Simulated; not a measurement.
**Geometry relaxation, with input and output: Ti₅Si**

Ti₅Si (Pm, 12 atoms in the cell), computed with DFT PBE, scalar-relativistic, plane waves, PAW, no spin polarisation.

The structure was made by a generator, so it may or may not be a known phase. Figures and captions count atoms from 1; the log counts them from 0 in places.

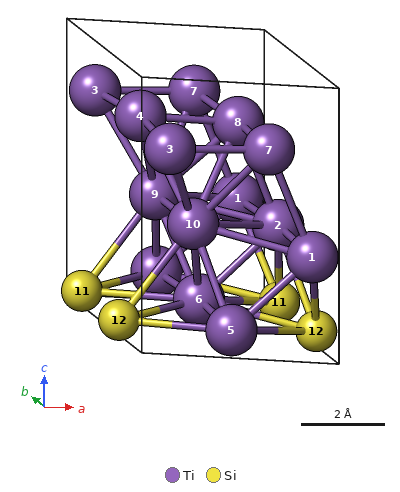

**Figure 1.** The input geometry (ball-and-stick view of the cell of the calculation, seen slightly off an axis; atoms are numbered from 1 in the order of the input).

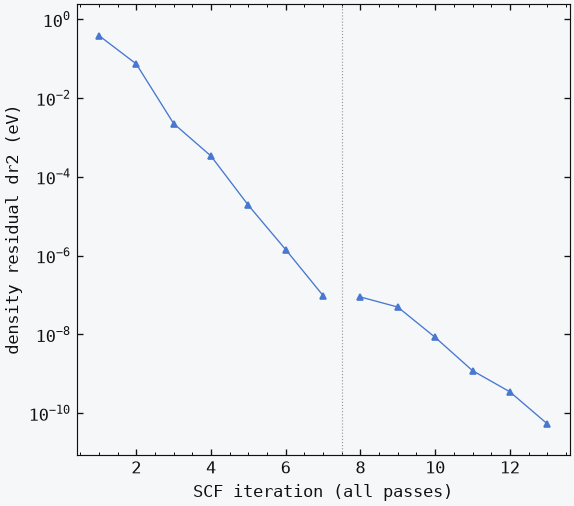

**Figure 2.** Convergence of the self-consistent field: density residual dr2 against the SCF iteration. The dotted lines part the SCF passes of the relaxation: geometry steps, rejected trials and re-solves on a re-selected basis. The passes take 7 and 6 iterations.

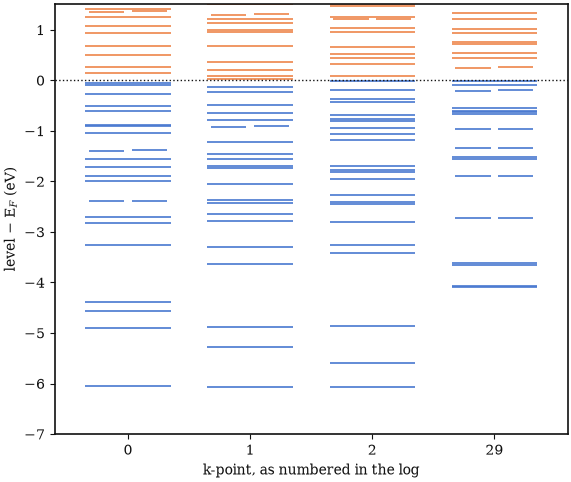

**Figure 3.** Kohn–Sham levels near the Fermi level (dotted) at the few k-points that the log prints; levels within 0.02 eV of each other stand side by side. The system is metallic on the full mesh.

The input that produced these results follows, with the program's output.

The input
```yaml
crystal:
  lattice:
    - [5.1098028091, 0.0, -0.1970343378]
    - [0.0, 5.593615158, 0.0]
    - [-0.7417402118, 0.0, 6.9064584523]
  atoms:
    - { symbol: Ti, position: [0.8652437181, 0.0, 0.3825474936] }
    - { symbol: Ti, position: [0.8810378779, 0.5, 0.3929619107] }
    - { symbol: Ti, position: [0.1431489384, 0.0, 0.7454961114] }
    - { symbol: Ti, position: [0.1834126994, 0.5, 0.7604686117] }
    - { symbol: Ti, position: [0.454652048, 0.0, 0.1011926703] }
    - { symbol: Ti, position: [0.4797574993, 0.5, 0.1071662662] }
    - { symbol: Ti, position: [0.6449700781, 0.0, 0.7637075984] }
    - { symbol: Ti, position: [0.6785510041, 0.5, 0.7580575574] }
    - { symbol: Ti, position: [0.3540159759, 0.7530409484, 0.4300132592] }
    - { symbol: Ti, position: [0.3540159759, 0.2469590516, 0.4300132592] }
    - { symbol: Si, position: [0.9807975686, 0.7479541459, 0.0652888556] }
    - { symbol: Si, position: [0.9807975686, 0.2520458541, 0.0652888556] }
basis:
  ecutwfc: 420
kpoints:
  mp_grid: { grid: [4, 4, 4] }
hamiltonian:
  xc: pbe
scf:
  occupations: { method: gaussian, width: 0.1 }
  lower_state_search: "off"
output:
  forces: true
  stress: true
  eigenvalues: true
relax:
  adjacent_minimum: "off"
  f_tol: 0.04
  max_steps: 70
  cell: { stress_tol: 0.4 }
```

Launch command:
```bash
dft run input.yaml --threads 1 --pin off --max-ram 2560MiB --backend cpu --events-out ev --progress --plain --runs-dir out
```

What the program printed
```
Engine: dft, x86_64-unknown-linux-gnu
Pseudopotentials: kind: paw
Pseudopotential: Ti, paw, valence charge 12, recommended cutoff 420 eV (normal), Ti.paw
Pseudopotential: Si, paw, valence charge 4, recommended cutoff 420 eV (normal), Si.paw
Functional definition: PBE
  parameter kappa = 0.804
  parameter beta = 0.06672455060314922
  exchange = pbe_x(kappa = kappa, mu = beta*pi^2/3)
  correlation = pbe_c(beta = beta)
Crystal: 12 atoms, lattice volume = 196.585 Å³
Basis set: ecut = 420 eV, 3839 PW (Γ), exchange–correlation on 72×80×96 points (8 copies of the dense FFT grid, shifted against one another)
Bands: 77, of which v1, the nominal top of the filled ones, is band 64 counted from 1 (63 counted from 0)
Symmetry: 2 space group operations
Space group: Pm (ITA 6), of the structure as read, at distance tolerance 5.8e-5 Å
k-points: 30 of 64 (time reversal used)
Non-local potential: Ti, projectors of the file, l = 0: 3, l = 1: 2, l = 2: 3, l = 3: 1
Non-local potential: Si, projectors of the file, l = 0: 2, l = 1: 2, l = 2: 2
PAW form: soft (Blöchl's): semilocal exchange-correlation on the pseudo side does not see the compensation charge
PAW one-centre angular grid: Ti, 590 points (default); XC on 64 Gauss nodes
PAW one-centre angular grid: Si, 110 points (default); XC on 64 Gauss nodes
Initial density: superposition of atomic densities (neutral atoms: chi_scale 0, normalization atom), corrected by the library's trained network
Initial wavefunctions: pseudopotential atomic-orbital guess
Functional: x = pbe(κ = 0.804, μ = 0.2195149727645171), c = pbe(β = 0.06672455060314922)
SCF iter   1: F=—  HF=-26269.385759 eV  |F-HF|=—  |Δ(HF+E_count)|=         —  Δρ=9.66e-3  dr2=3.88e-1  ethr=1.77e-3  ⟨swp⟩=6.6  Hψ=9624  notcnv=0
preconditioner: auto → Kerker (q_TF=auto, 2.540 Å⁻¹)  [metal: Δε(μ)=0.007 eV  Ē_g=3.241 eV  σ=0.100 eV  W_gap=0.04  n_scr=50 (ndim 8)  ℏωp=18.3 eV  f_vac=0.000  D(μ)=12.95/eV (n_scr^D=130)]
SCF iter   2: F=—  HF=-26269.366093 eV  |F-HF|=—  |Δ(HF+E_count)|=   1.97e-2  Δρ=4.35e-3  dr2=7.37e-2  ethr=3.03e-4  ⟨swp⟩=1.0  Hψ=2670  notcnv=0
SCF iter   3: F=—  HF=-26269.360493 eV  |F-HF|=—  |Δ(HF+E_count)|=   5.60e-3  Δρ=1.01e-3  dr2=2.26e-3  ethr=5.76e-5  ⟨swp⟩=2.0  Hψ=2655  notcnv=0
SCF iter   4: F=—  HF=-26269.360278 eV  |F-HF|=—  |Δ(HF+E_count)|=   2.15e-4  Δρ=3.64e-4  dr2=3.38e-4  ethr=1.77e-6  ⟨swp⟩=2.0  Hψ=2810  notcnv=0
SCF iter   5: F=—  HF=-26269.360224 eV  |F-HF|=—  |Δ(HF+E_count)|=   5.44e-5  Δρ=7.40e-5  dr2=1.90e-5  ethr=2.64e-7  ⟨swp⟩=2.0  Hψ=2881  notcnv=0
SCF iter   6: F=—  HF=-26269.360122 eV  |F-HF|=—  |Δ(HF+E_count)|=   1.02e-4  Δρ=2.74e-5  dr2=1.42e-6  ethr=1.49e-8  ⟨swp⟩=2.2  Hψ=3158  notcnv=0
SCF iter   7: F=-26269.360122 eV  HF=-26269.360122 eV  |F-HF|=5.27e-8  |Δ(HF+E_count)|=   1.80e-7  Δρ=6.06e-6  dr2=9.67e-8  ethr=7.81e-11  ⟨swp⟩=9.1  Hψ=10202  notcnv=0
SCF 1 converged in 7 iterations: F = -26269.360122 eV  dr2 = 9.67e-8
  greatest PAW one-centre occupation: 0.999 electrons in one spin orbital (limit 2), on the Ti atom at site 9 (counted from 0), in its partial waves of l = 0
relax step   1: F+E_penalty+E_count = -26269.36012202 eV  Δ(F+E_penalty+E_count) = +0.000e0 eV  max|allowed force component| = 2.598e-2 eV/Å  Δτ_max = 0.0000 Å  P = -0.021 GPa  Ω = 196.585 Å³  (7 SCF iters, dr2 threshold 1.00e-7 eV, accepted)
Initial density: handed on by an earlier stage of this run
Initial wavefunctions: pseudopotential atomic-orbital guess (no wavefunctions were taken with the density)
iter 1 solved again at ethr=2.99e-6 eV; its pass at ethr=3.10e-3 eV (dr2=3.83e-3 eV) is discarded
SCF iter   1: F=—  HF=-26269.360224 eV  |F-HF|=—  |Δ(HF+E_count)|=         —  Δρ=5.82e-6  dr2=8.92e-8  ethr=2.99e-6  ⟨swp⟩=2.7  Hψ=13183  notcnv=0
eigensolver tolerance schedule: the retry pair's looser diagonalisation over-reported the residual by 42951.16 of it (diagonalisation noise at an unbounded share of the residual, at the tolerance the schedule requests for it); recorded, not acted on — ethr = c·dr2/N_el stays at c = 1.0e-1
preconditioner: auto → Kerker (q_TF=auto, 2.540 Å⁻¹)  [metal: Δε(μ)=0.001 eV  Ē_g=3.236 eV  σ=0.100 eV  W_gap=0.01  n_scr=50 (ndim 8)  ℏωp=18.3 eV  f_vac=0.000  D(μ)=13.29/eV (n_scr^D=138)]
SCF iter   2: F=—  HF=-26269.360122 eV  |F-HF|=—  |Δ(HF+E_count)|=   1.02e-4  Δρ=4.89e-6  dr2=4.94e-8  ethr=6.97e-11  ⟨swp⟩=3.4  Hψ=5722  notcnv=0
SCF iter   3: F=—  HF=-26269.360122 eV  |F-HF|=—  |Δ(HF+E_count)|=   7.01e-9  Δρ=1.91e-6  dr2=8.41e-9  ethr=3.86e-11  ⟨swp⟩=2.7  Hψ=3941  notcnv=0
iter 4 did not close the SCF: its close was put off for the readings that it lacked (scf_convergence_deferred on its scf_iter line)
SCF iter   4: F=-26269.360122 eV  HF=-26269.360122 eV  |F-HF|=7.39e-10  |Δ(HF+E_count)|=  8.95e-10  Δρ=7.25e-7  dr2=1.20e-9  ethr=6.57e-12  ⟨swp⟩=2.2  Hψ=2697  notcnv=0
iter 5 did not close the SCF: its close was put off for the readings that it lacked (scf_convergence_deferred on its scf_iter line)
SCF iter   5: F=-26269.360122 eV  HF=-26269.360122 eV  |F-HF|=2.91e-10  |Δ(HF+E_count)|=  1.24e-10  Δρ=5.08e-7  dr2=3.48e-10  ethr=1.00e-12  ⟨swp⟩=1.8  Hψ=2425  notcnv=0
SCF iter   6: F=-26269.360122 eV  HF=-26269.360122 eV  |F-HF|=3.64e-11  |Δ(HF+E_count)|=  7.28e-11  Δρ=1.98e-7  dr2=5.37e-11  ethr=1.00e-12  ⟨swp⟩=3.5  Hψ=5896  notcnv=0
SCF 2 converged in 6 iterations: F = -26269.360122 eV  dr2 = 5.37e-11
relax step   2: F+E_penalty+E_count = -26269.36012206 eV  Δ(F+E_penalty+E_count) = -4.112e-8 eV  max|allowed force component| = 2.592e-2 eV/Å  Δτ_max = 0.0000 Å  P = -0.021 GPa  Ω = 196.585 Å³  stress off target by 6.76e-2 GPa  SCF on the basis re-selected at this cell (its energy is not comparable with the rows above)  (6 SCF iters)
basis re-selected at this cell: Δ(F+E_penalty+E_count) = -4.112e-8 eV, ΔP = +0.000 GPa vs the last step (what re-selecting the basis moved, of the pressure what is left beyond the Pulay correction that the steps carried, after the strain that the cell walked since its last selection, with what the two solves' SCF thresholds leave and, on support functions, any second-order correction that the steps lacked; it is no measure of the basis error at this ecutwfc). This SCF's stress stands 6.76e-2 GPa from its target on what of the cell is left free (relax.cell.stress_tol is 4.00e-1 GPa) and its largest allowed force component is 2.59e-2 eV/Å (relax.f_tol is 4.00e-2 eV/Å): within both
SCF converged after 6 iterations
Free energy (F): -26269.360122 eV
Harris-Foulkes:  -26269.360122 eV  (|F-HF|=3.64e-11)
Internal energy: -26269.293697 eV  (E = F + TS)
E sigma→0 (E₀):  -26269.326910 eV
Entropy (-TS):   -0.066425 eV (-5.535 meV/atom)
Fermi energy:    13.270551 eV
--- Per-component energies (eV) ---
  E_band       = -1499.808439
  E_kinetic    = 2820.756449
  E_local      = -8938.598220  (includes V_loc(G=0)·N_el)
  E_nonlocal   = 137.135431
  E_hartree    = 3761.314028
  E_xc         = -1089.488353
  E_vxc        = -1319.145404  (∫ρ·V_xc dr)
  E_paw        = -11506.606207  (= ΣΔE_a)
  E_vpaw       = -1722.586640  (= ΣTr[D̂ρ^β])
  E_aug_tail   = 0.001271  (compensation charges beyond the density's cutoff)
  E_ewald      = -11453.808096
  E_smearing   = -0.066425  (= −TS)
  E_closure    = -0.000000  (closes the sum)
  Σ components = -26269.360122   (vs F -26269.360122, Δ=0.00e0)
--- Forces (eV/Å), atoms counted from 1 ---
  atom   1  Ti    -0.01785865     0.00000000    -0.00032828
  atom   2  Ti    -0.01375796     0.00000000     0.00477997
  atom   3  Ti    -0.00913066    -0.00000000    -0.00433034
  atom   4  Ti    -0.01634721    -0.00000000    -0.00842490
  atom   5  Ti    -0.01543128    -0.00000000     0.01966474
  atom   6  Ti     0.00065819    -0.00000000     0.00532032
  atom   7  Ti     0.02026705     0.00000000     0.00410497
  atom   8  Ti    -0.00310059     0.00000000    -0.00713036
  atom   9  Ti     0.02591853    -0.00347115    -0.02264058
  atom  10  Ti     0.02591853     0.00347115    -0.02264058
  atom  11  Si     0.00143197    -0.00643755     0.01581093
  atom  12  Si     0.00143197     0.00643755     0.01581093
  max |Σ_I F_I| component: 3.18e-6 eV/Å
--- Stress (GPa, compression-positive) ---
       -0.002249      -0.000000       0.055089
       -0.000000      -0.067553       0.000000
        0.055089       0.000000       0.006938
  P = ⅓ Tr σ = -0.0210 GPa (-0.210 kbar)
--- Band table (eV; the first three rows and the last of 30) ---
  k-point 0: bands = ["-43.2828", "-43.1943", "-43.1816", "-43.1650", "-43.1186", "-43.1119", "-43.1015", "-43.0767", "-43.0007", "-42.9410", "-19.9945", "-19.8989", "-19.8016", "-19.7887", "-19.7857", "-19.7394", "-19.7137", "-19.7056", "-19.6642", "-19.6334", "-19.5885", "-19.5667", "-19.5257", "-19.4855", "-19.4157", "-19.3616", "-19.3487", "-19.2981", "-19.2864", "-19.2686", "-19.2236", "-19.2034", "-19.1922", "-19.1703", "-19.1068", "-19.0972", "-19.0593", "-19.0526", "-18.8431", "-18.8096", "3.5097", "7.2238", "8.3709", "8.7066", "8.8925", "10.0154", "10.4570", "10.5595", "10.8862", "10.8866", "11.2798", "11.3721", "11.5613", "11.7227", "11.8785", "11.8926", "12.2365", "12.3629", "12.3897", "12.6660", "12.7717", "12.9956", "13.1795", "13.2176", "13.4118", "13.5325", "13.7690", "13.9538", "14.2162", "14.3451", "14.5152", "14.6316", "14.6368", "14.6884", "14.9387", "14.9671", "15.1637"]
  k-point 1: bands = ["-43.2748", "-43.2053", "-43.1888", "-43.1530", "-43.1332", "-43.1120", "-43.0890", "-43.0767", "-43.0005", "-42.9408", "-19.9967", "-19.9164", "-19.8373", "-19.8025", "-19.7725", "-19.7388", "-19.7355", "-19.6895", "-19.6654", "-19.6563", "-19.5661", "-19.5495", "-19.4805", "-19.4590", "-19.3864", "-19.3488", "-19.3463", "-19.2955", "-19.2859", "-19.2605", "-19.2236", "-19.2229", "-19.1818", "-19.1660", "-19.1045", "-19.1042", "-19.0971", "-19.0861", "-18.8441", "-18.8105", "3.5509", "7.2081", "7.9933", "8.3891", "9.6416", "9.9699", "10.4797", "10.6280", "10.8397", "10.9107", "11.2260", "11.5333", "11.5702", "11.7133", "11.8178", "12.0471", "12.3407", "12.3582", "12.4884", "12.6196", "12.7895", "13.0453", "13.1444", "13.2975", "13.3460", "13.4837", "13.6257", "13.9459", "14.2178", "14.2716", "14.4010", "14.4928", "14.5649", "14.5837", "14.7744", "14.8627", "14.9739"]
  k-point 2: bands = ["-43.2620", "-43.2264", "-43.1810", "-43.1494", "-43.1460", "-43.1089", "-43.0827", "-43.0767", "-43.0004", "-42.9407", "-20.0012", "-19.9303", "-19.8592", "-19.8130", "-19.7680", "-19.7557", "-19.7385", "-19.6761", "-19.6640", "-19.6399", "-19.5751", "-19.5655", "-19.4734", "-19.3937", "-19.3489", "-19.3425", "-19.2970", "-19.2891", "-19.2784", "-19.2392", "-19.2360", "-19.2254", "-19.1910", "-19.1774", "-19.1619", "-19.1347", "-19.1023", "-19.0970", "-18.8451", "-18.8112", "3.5941", "7.1928", "7.6703", "8.4059", "9.8451", "10.0091", "10.4709", "10.8182", "10.8540", "10.9915", "11.3161", "11.4558", "11.4924", "11.5669", "12.0935", "12.2063", "12.3299", "12.4697", "12.4990", "12.5753", "12.8371", "12.9049", "13.0706", "13.2588", "13.3561", "13.5989", "13.7125", "13.7900", "13.9238", "14.2265", "14.2960", "14.4841", "14.4851", "14.5165", "14.7465", "14.7751", "14.8393"]
  k-point 29: bands = ["-43.2149", "-43.2142", "-43.1626", "-43.1598", "-43.1234", "-43.1135", "-43.0762", "-43.0737", "-43.0202", "-43.0201", "-19.7324", "-19.7293", "-19.6932", "-19.6720", "-19.6202", "-19.6037", "-19.6001", "-19.5968", "-19.5529", "-19.5401", "-19.5351", "-19.5326", "-19.4528", "-19.4421", "-19.4109", "-19.3982", "-19.3977", "-19.3797", "-19.3585", "-19.3377", "-19.3207", "-19.3193", "-19.2787", "-19.2536", "-19.2514", "-19.2328", "-19.2070", "-19.1699", "-19.0586", "-19.0481", "4.8899", "4.9829", "9.1771", "9.2081", "9.6242", "9.6464", "10.5460", "10.5510", "11.3797", "11.3858", "11.7154", "11.7532", "11.9247", "11.9402", "12.3042", "12.3100", "12.6015", "12.6371", "12.6716", "12.7218", "13.0597", "13.0714", "13.1773", "13.2659", "13.5174", "13.5314", "13.7173", "13.8186", "13.9885", "14.0223", "14.2121", "14.2940", "14.4809", "14.5991", "14.8377", "14.8929", "14.9526"]
--- Relaxed structure (1 steps of the walk, 1 accepted, 1 SCFs on fresh bases) ---
  F+E_penalty+E_count = -26269.36012206 eV   max|allowed force component| = 2.592e-2 eV/Å   (the final SCF, on the basis selected at the relaxed cell)
  cell:  # Å, volume = 196.5848 Å³
    - [5.1098028091, 0.0, -0.1970343378]
    - [0.0, 5.593615158, 0.0]
    - [-0.7417402118, 0.0, 6.9064584523]
  atoms:
    - { symbol: Ti, position: [0.8652437181, 0.0, 0.38254749359999995] }
    - { symbol: Ti, position: [0.8810378779, 0.5, 0.3929619106999999] }
    - { symbol: Ti, position: [0.1431489384, 0.0, 0.7454961114] }
    - { symbol: Ti, position: [0.18341269939999996, 0.5, 0.7604686116999999] }
    - { symbol: Ti, position: [0.4546520479999999, 0.0, 0.1011926703] }
    - { symbol: Ti, position: [0.4797574992999999, 0.5, 0.1071662662] }
    - { symbol: Ti, position: [0.6449700781, 0.0, 0.7637075983999999] }
    - { symbol: Ti, position: [0.6785510041, 0.5, 0.7580575573999998] }
    - { symbol: Ti, position: [0.3540159759, 0.7530409484000001, 0.4300132591999999] }
    - { symbol: Ti, position: [0.3540159759, 0.24695905160000003, 0.4300132591999999] }
    - { symbol: Si, position: [0.9807975685999999, 0.7479541459, 0.0652888556] }
    - { symbol: Si, position: [0.9807975685999999, 0.2520458541, 0.0652888556] }
```

Trajectory as extended XYZ (Å, eV, eV/Å), 2 frames, from step=1 to step=2
```
12
Lattice="5.1098 0.0000 -0.1970 0.0000 5.5936 0.0000 -0.7417 0.0000 6.9065" Properties=species:S:1:pos:R:3:forces:R:3 step=1 energy=-26269.36012 pressure_GPa=-0.02
Ti    4.1375    0.0000    2.4716   -0.0179   0.0000  -0.0004
Ti    4.2105    2.7968    2.5404   -0.0139   0.0000   0.0047
Ti    0.1785    0.0000    5.1205   -0.0092   0.0000  -0.0043
Ti    0.3731    2.7968    5.2160   -0.0164   0.0000  -0.0084
Ti    2.2481    0.0000    0.6093   -0.0153   0.0000   0.0197
Ti    2.3720    2.7968    0.6456    0.0008   0.0000   0.0053
Ti    2.7292    0.0000    5.1474    0.0203   0.0000   0.0042
Ti    2.9050    2.7968    5.1018   -0.0031   0.0000  -0.0071
Ti    1.4900    4.2122    2.9001    0.0260  -0.0035  -0.0227
Ti    1.4900    1.3814    2.9001    0.0260   0.0035  -0.0227
Si    4.9633    4.1838    0.2577    0.0014  -0.0064   0.0158
Si    4.9633    1.4098    0.2577    0.0014   0.0064   0.0158
12
Lattice="5.1098 0.0000 -0.1970 0.0000 5.5936 0.0000 -0.7417 0.0000 6.9065" Properties=species:S:1:pos:R:3:forces:R:3 step=2 energy=-26269.36012 pressure_GPa=-0.02
Ti    4.1375    0.0000    2.4716   -0.0179   0.0000  -0.0003
Ti    4.2105    2.7968    2.5404   -0.0138   0.0000   0.0048
Ti    0.1785    0.0000    5.1205   -0.0091   0.0000  -0.0043
Ti    0.3731    2.7968    5.2160   -0.0163   0.0000  -0.0084
Ti    2.2481    0.0000    0.6093   -0.0154   0.0000   0.0197
Ti    2.3720    2.7968    0.6456    0.0007   0.0000   0.0053
Ti    2.7292    0.0000    5.1474    0.0203   0.0000   0.0041
Ti    2.9050    2.7968    5.1018   -0.0031   0.0000  -0.0071
Ti    1.4900    4.2122    2.9001    0.0259  -0.0035  -0.0226
Ti    1.4900    1.3814    2.9001    0.0259   0.0035  -0.0226
Si    4.9633    4.1838    0.2577    0.0014  -0.0064   0.0158
Si    4.9633    1.4098    0.2577    0.0014   0.0064   0.0158
```

Summary

| quantity | value |
| --- | --- |
| outcome | converged |
| space group (tolerance 0.01 Å) | Pm (6) |
| electrons treated | 128 |
| free energy | −26269.3601 eV |
| Fermi energy | 13.271 eV |
| gap on the k-point mesh | none (metallic) |
| pressure | −0.02 GPa |
| final volume | 196.58 Å³ |
| largest force (length of the vector) at the end | 0.035 eV/Å |
| final cell | a = 5.114 Å, b = 5.594 Å, c = 6.946 Å, α = 90.00°, β = 98.34°, γ = 90.00° |
| hardware | 1 thread of AMD EPYC (Zen 5), 64 GiB of memory available, shared host |
| wall time | 29 s |
| peak memory | 0.66 GiB |
